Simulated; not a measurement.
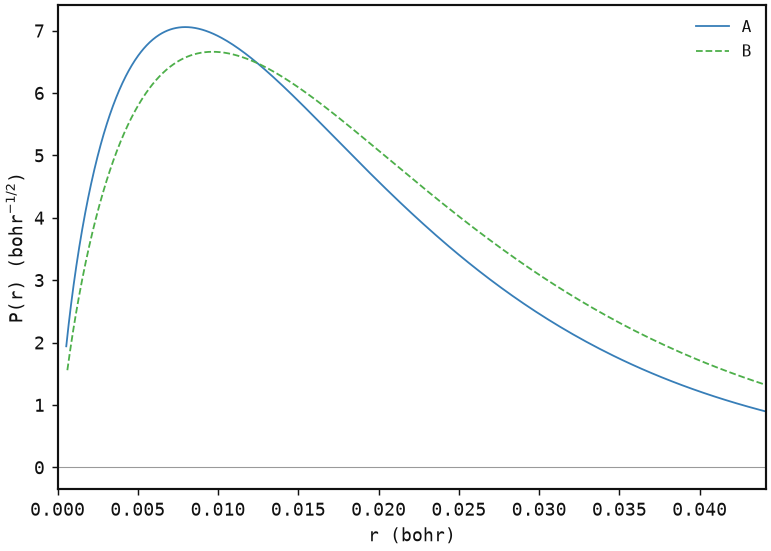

Two nuclei with the same 9 electrons, [He] 2s2 2p5 (2p1/2: 2, 2p3/2: 3), were computed: Bi⁷⁴⁺; Np⁸⁴⁺. Level of theory: Dirac Kohn-Sham, PBEsol, spin-unpolarised, spherical densities, point nucleus. Computed with the in-house radial solver.

The plot shows P(r) = r R(r) of the 1s orbital in both runs (large components where relativistic).

**Which curve belongs to which run?**

A is Np⁸⁴⁺ (⟨r⟩ = 0.0134 bohr, eigenvalue −128.3 keV); B is Bi⁷⁴⁺ (⟨r⟩ = 0.0158 bohr, eigenvalue −98.12 keV). The larger nuclear charge pulls the orbital in.

Of two timed runs behind this, the shorter needed 0.07 s of wall time and the longer 0.08 s, on one thread (processor not recorded).
